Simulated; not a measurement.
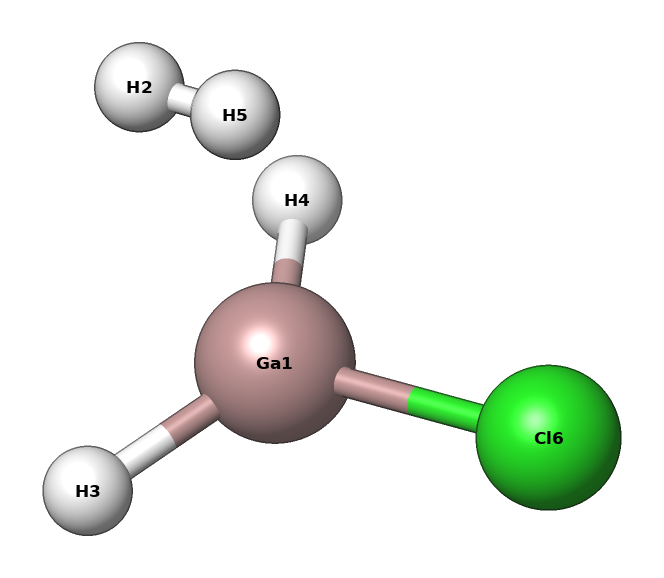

Numbered structure. The computed structure is the end point of a PBE0-D4/def2-TZVP optimisation.

List the bonds and their lengths.

```json
{"bond": "Ga1–H3", "length (Å)": "1.556"}
{"bond": "Ga1–H4", "length (Å)": "1.556"}
{"bond": "Ga1–Cl6", "length (Å)": "2.157"}
{"bond": "H2–H5", "length (Å)": "0.752"}
```

The PBE0-D4/def2-TZVP run behind this (6 atoms in its input) took 21 s of wall time on 2 threads of Arm Neoverse V2. The host was shared, and the program was a development build.
